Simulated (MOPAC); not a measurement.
**MNDOD run of C2H9B2N (SMILES BN(B)CC)**

Aim: the adiabatic ionisation energy of C2H9B2N at MNDOD, from 2 runs. 

Program for the calculation: MOPAC 23.2.5.

5 further runs of the same task are left out: 2 that didn't finish, 3 set aside as unsound or not needed.

### 1 Starting point

The species is C2H9B2N (14 atoms), meant as a singlet with charge 0. As SMILES, `BN(B)CC`. All atoms were displaced at random from a relaxed shape. The run starts from this shape.

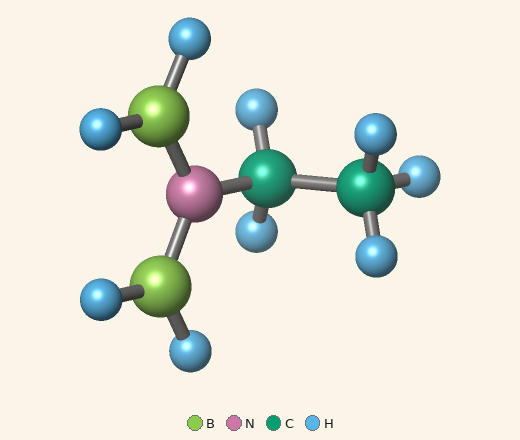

Viewed from a chosen angle; boron green, nitrogen pink, carbon teal, hydrogen blue.

### 2 A structure relaxation at MNDOD

File input.mop:

```
MNDOD GNORM=0.01 MULLIK CHARGE=0 PRECISE EF CYCLES=300 DISP AUX(PRECISION=9) THREADS=1
C2H9B2N

B     -0.935760    -0.277675     1.564706
N     -0.222295    -0.574402     0.372099
B      0.694725    -1.651766     0.337779
C     -0.426665     0.250249    -0.833595
C      0.555785     1.406106    -0.866049
H     -1.701050     0.651793     1.556207
H     -0.753238    -0.932018     2.536110
H      1.273355    -1.901010    -0.684384
H      0.870489    -2.322695     1.316335
H     -0.298224    -0.410628    -1.722896
H     -1.446739     0.591708    -0.832446
H      1.568604     1.062118    -0.865684
H      0.384860     2.001517    -1.784916
H      0.397957     2.051549     0.005838
```

The run is started by

```
$ mopac input.mop
```

input.out:

```text
MOPAC v23.2.5
MNDOD CALCULATION RESULTS
[...]
 *  GNORM      - EXIT WHEN GRADIENT NORM DROPS BELOW 0.010
[...]
           Empirical Formula: C2 H9 N B2  =    14 atoms
      MOLECULAR POINT GROUP   :   Cs
[...]
 CYCLE:     1 TIME:   0.008 TIME LEFT:  2.00D  GRAD.:    91.511 HEAT: -32.34273
[...]
 CYCLE:    63 TIME:   0.008 TIME LEFT:  2.00D  GRAD.:     0.009 HEAT: -36.88006
[...]
     SCF FIELD WAS ACHIEVED
[...]
                              SUM =        -36.88006 KCAL/MOL = FINAL HEAT OF FORMATION
          TOTAL ENERGY            =       -732.77837 EV
          ELECTRONIC ENERGY       =      -2763.96236 EV
          CORE-CORE REPULSION     =       2031.18399 EV
          COSMO AREA              =        130.29 SQUARE ANGSTROMS
          COSMO VOLUME            =        121.08 CUBIC ANGSTROMS
          GRADIENT NORM           =          0.00907          =       0.00242 PER ATOM
          IONIZATION POTENTIAL    =         11.800350 EV
          HOMO LUMO ENERGIES (EV) =        -11.800  1.183
          NO. OF FILLED LEVELS    =         14
          MOLECULAR WEIGHT        =         68.7198         POINT GROUP:  Cs
[...]
                             CARTESIAN COORDINATES
   1    B       -0.942634560    -0.307001852     1.578723584
   2    N       -0.211661685    -0.580771732     0.387326738
   3    B        0.679500994    -1.691570379     0.361805370
   4    C       -0.404545901     0.254880009    -0.820596216
   5    C        0.554290408     1.453813305    -0.907034153
   6    H       -1.697188882     0.582133289     1.624970224
   7    H       -0.796827594    -0.970779665     2.526438079
   8    H        1.276108017    -1.955962189    -0.605775487
   9    H        0.824278478    -2.354135085     1.310524082
  10    H       -0.282828476    -0.378944828    -1.734346758
  11    H       -1.459517291     0.625784835    -0.851395238
  12    H        1.616675862     1.139505631    -0.941700121
  13    H        0.344192072     2.023741178    -1.835815348
[...]
              NET ATOMIC CHARGES AND DIPOLE CONTRIBUTIONS
  ATOM NO.   TYPE          CHARGE      No. of ELECS.   s-Pop       p-Pop
    1          B           0.116100        2.8839     1.21134     1.67256
    2          N          -0.263438        5.2634     1.45006     3.81338
    3          B           0.116098        2.8839     1.21134     1.67256
    4          C           0.137870        3.8621     1.22102     2.64111
    5          C           0.006944        3.9931     1.22450     2.76855
    6          H          -0.046147        1.0461     1.04615
    7          H          -0.029940        1.0299     1.02994
    8          H          -0.046145        1.0461     1.04615
    9          H          -0.029939        1.0299     1.02994
   10          H           0.012994        0.9870     0.98701
   11          H           0.012995        0.9870     0.98700
   12          H           0.005324        0.9947     0.99468
[...]
 DIPOLE           X         Y         Z       TOTAL
 POINT-CHG.    -0.092     0.739    -0.963     1.218
 HYBRID        -0.052     0.148    -0.237     0.284
 SUM           -0.144     0.886    -1.200     1.499
[...]
 * JOB ENDED NORMALLY *
[...]
```

Run time: 0.23 s. Hardware: 1 thread of Arm Neoverse V2, shared host.

The path in brief:

```tsv
step	energy from the first frame kept (eV)	largest force (eV/Å)
0	0.0000	1.7289
3	-0.1499	1.1434
6	-0.1778	0.3464
9	-0.1850	0.1522
12	-0.1893	0.0973
15	-0.1933	0.1611
18	-0.1957	0.0860
21	-0.1965	0.0145
24	-0.1966	0.0094
27	-0.1967	0.0053
30	-0.1967	0.0029
33	-0.1967	0.0044
36	-0.1967	0.0052
39	-0.1967	0.0014
42	-0.1967	0.0013
45	-0.1968	0.0023
48	-0.1968	0.0016
51	-0.1968	0.0008
54	-0.1968	0.0006
57	-0.1968	0.0004
60	-0.1968	0.0003
62	-0.1968	0.0002
```

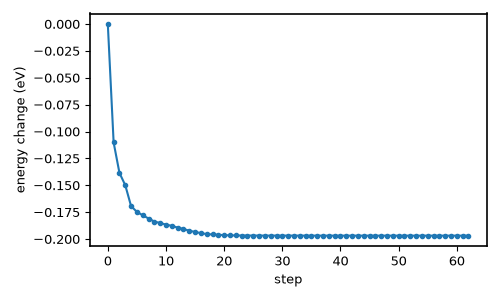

Energy along the run.

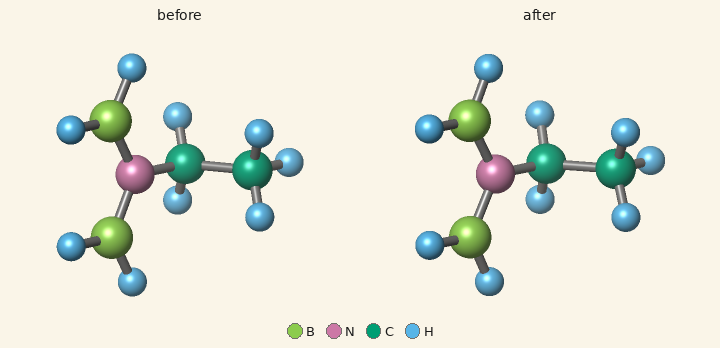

Before and after, at one scale.

After the run. Bond lengths: B1–N2 1.424 Å, N2–B3 1.424 Å, N2–C4 1.481 Å, C4–C5 1.538 Å, B1–H6 1.167 Å, B1–H7 1.166 Å, B3–H8 1.167 Å, B3–H9 1.166 Å, C4–H10 1.119 Å, C4–H11 1.119 Å, C5–H12 1.108 Å, C5–H13 1.110 Å, C5–H14 1.108 Å. Some angles: B1–N2–B3 119.1°, B1–N2–C4 120.5°, B3–N2–C4 120.4°, N2–C4–C5 113.9°, N2–B1–H6 120.8°, N2–B1–H7 120.4°, N2–B3–H8 120.8°, N2–B3–H9 120.4°, N2–C4–H10 109.4°, N2–C4–H11 109.4°.

### 3 The doublet cation: a structure relaxation at MNDOD

File c2h9b2n.mop:

```
MNDOD GNORM=0.05 CYCLES=300 CHARGE=1 DISP UHF AUX(PRECISION=9) THREADS=1
job C2H9B2N

B -0.942635 1 -0.307002 1 1.578724 1
N -0.211662 1 -0.580772 1 0.387327 1
B 0.679501 1 -1.691570 1 0.361805 1
C -0.404546 1 0.254880 1 -0.820596 1
C 0.554290 1 1.453813 1 -0.907034 1
H -1.697189 1 0.582133 1 1.624970 1
H -0.796828 1 -0.970780 1 2.526438 1
H 1.276108 1 -1.955962 1 -0.605775 1
H 0.824278 1 -2.354135 1 1.310524 1
H -0.282828 1 -0.378945 1 -1.734347 1
H -1.459517 1 0.625785 1 -0.851395 1
H 1.616676 1 1.139506 1 -0.941700 1
H 0.344192 1 2.023741 1 -1.835815 1
H 0.432656 1 2.150461 1 -0.053483 1
```

The run is started by

```
$ mopac c2h9b2n.mop
```

c2h9b2n.out:

```text
MOPAC v23.2.5
MNDOD CALCULATION RESULTS
[...]
 *  GNORM      - EXIT WHEN GRADIENT NORM DROPS BELOW 0.050
[...]
           Empirical Formula: C2 H9 N B2  =    14 atoms
      MOLECULAR POINT GROUP   :   Cs
[...]
 CYCLE:     1 TIME:   0.016 TIME LEFT:  2.00D  GRAD.:   216.913 HEAT:  218.9610
[...]
 CYCLE:   101 TIME:   0.008 TIME LEFT:  2.00D  GRAD.:     0.048 HEAT:  188.4041
[...]
     SCF FIELD WAS ACHIEVED
[...]
                              SUM =        188.40408 KCAL/MOL = FINAL HEAT OF FORMATION
          TOTAL ENERGY            =       -723.00932 EV
          ELECTRONIC ENERGY       =      -2732.01468 EV
          CORE-CORE REPULSION     =       2009.00536 EV
          COSMO AREA              =        131.67 SQUARE ANGSTROMS
          COSMO VOLUME            =        121.24 CUBIC ANGSTROMS
          GRADIENT NORM           =          0.04813          =       0.01286 PER ATOM
          IONIZATION POTENTIAL    =         17.001528 EV
          ALPHA SOMO LUMO (EV)    =        -17.002 -5.288
          BETA  SOMO LUMO (EV)    =        -17.759 -7.319
          NO. OF ALPHA ELECTRONS  =         14
          NO. OF BETA  ELECTRONS  =         13
          MOLECULAR WEIGHT        =         68.7198         POINT GROUP:  Cs
[...]
                             CARTESIAN COORDINATES
   1    B       -0.896855086    -0.230776317     1.681215054
   2    N       -0.168137760    -0.558700400     0.425772411
   3    B        0.819921981    -1.671427526     0.411945624
   4    C       -0.472184959     0.188791604    -0.829865372
   5    C        0.442165584     1.416014642    -1.033589160
   6    H       -0.407412764     0.569768926     2.375207438
   7    H       -1.894265242    -0.808004670     1.867371100
   8    H        1.927219365    -1.389303323     0.649324595
   9    H        0.400994592    -2.734018749     0.171175512
  10    H       -0.364538689    -0.517804389    -1.690195445
  11    H       -1.543051540     0.509671069    -0.794340876
  12    H        1.508438270     1.129310394    -1.120037530
  13    H        0.140992922     1.910395875    -1.980337407
[...]
              NET ATOMIC CHARGES AND DIPOLE CONTRIBUTIONS
  ATOM NO.   TYPE          CHARGE      No. of ELECS.   s-Pop       p-Pop
    1          B           0.273554        2.7264     1.26473     1.46172
    2          N          -0.121869        5.1219     1.53755     3.58432
    3          B           0.273672        2.7263     1.26467     1.46166
    4          C           0.093777        3.9062     1.24264     2.66358
    5          C           0.004446        3.9956     1.22763     2.76792
    6          H           0.049352        0.9506     0.95065
    7          H           0.049683        0.9503     0.95032
    8          H           0.049247        0.9508     0.95075
    9          H           0.049683        0.9503     0.95032
   10          H           0.074141        0.9259     0.92586
   11          H           0.073279        0.9267     0.92672
   12          H           0.035000        0.9650     0.96500
[...]
 DIPOLE           X         Y         Z       TOTAL
 POINT-CHG.    -0.283    -1.411     1.242     1.900
 HYBRID        -0.162     0.003    -0.216     0.270
 SUM           -0.445    -1.408     1.026     1.798
[...]
                    (S**2)  =    0.757823
[...]
 * JOB ENDED NORMALLY *
[...]
```

It took 0.43 s on 1 thread of Arm Neoverse V2, shared host.

Step by step:

```tsv
step	energy from the first frame kept (eV)	largest force (eV/Å)
0	0.0000	5.6267
5	-0.5672	0.2989
10	-0.5727	0.1337
15	-0.5741	0.0489
20	-0.5762	0.0626
25	-0.5936	0.1120
30	-0.6753	0.3400
35	-0.9592	1.1184
40	-1.2360	0.6214
45	-1.3203	0.1498
50	-1.3241	0.0317
55	-1.3245	0.0172
60	-1.3247	0.0106
65	-1.3249	0.0115
70	-1.3250	0.0059
75	-1.3251	0.0025
80	-1.3251	0.0014
85	-1.3251	0.0043
90	-1.3251	0.0034
95	-1.3250	0.0247
100	-1.3251	0.0008
```

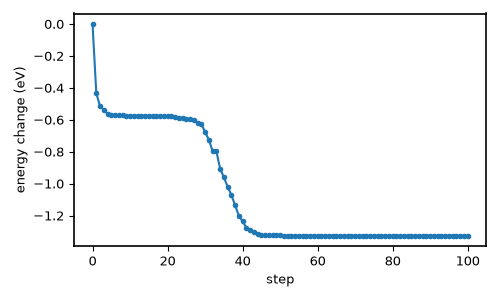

Energy along the run.

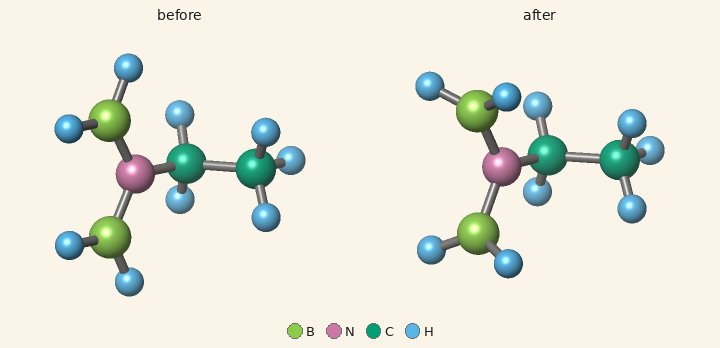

Before and after, at one scale.

After the run. Bond lengths: B1–N2 1.488 Å, N2–B3 1.488 Å, N2–C4 1.493 Å, C4–C5 1.544 Å, B1–H6 1.167 Å, B1–H7 1.167 Å, B3–H8 1.167 Å, B3–H9 1.167 Å, C4–H10 1.118 Å, C4–H11 1.118 Å, C5–H12 1.108 Å, C5–H13 1.110 Å, C5–H14 1.108 Å. Some angles: B1–N2–B3 119.8°, B1–N2–C4 120.0°, B3–N2–C4 120.1°, N2–C4–C5 112.9°, N2–B1–H6 116.6°, N2–B1–H7 116.4°, N2–B3–H8 116.6°, N2–B3–H9 116.4°, N2–C4–H10 108.1°, N2–C4–H11 108.2°.

### 4 Summary of results

Level: MNDOD.

| quantity | value |
| --- | --- |
| run 1, MNDOD: total energy at the end | -26.92911 Eh |
| run 1, MNDOD: dipole moment | 1.50 D |
| run 1, MNDOD: HOMO energy | -11.80 eV |
| run 1, MNDOD: LUMO energy | 1.18 eV |
| run 1, MNDOD: HOMO–LUMO gap | 12.98 eV |
| run 1, MNDOD: heat of formation | -36.9 kcal/mol |
| doublet cation: total energy at the end | -26.57010 Eh |
| doublet cation: HOMO energy (over α and β) | -17.00 eV |
| doublet cation: LUMO energy (over α and β) | -7.32 eV |
| doublet cation: heat of formation | 188.4 kcal/mol |
| doublet cation: ⟨S²⟩ | 0.758 |
| adiabatic ionisation energy (to the doublet cation, no zero-point term) | 9.769 eV |

In words: The adiabatic ionisation energy (to the doublet cation, no zero-point term) is 9.77 eV (943 kJ/mol). The optimisation (run 1, MNDOD) took 62 steps and changed the energy by -0.197 eV. The optimisation (doublet cation) took 100 steps and changed the energy by -1.325 eV.
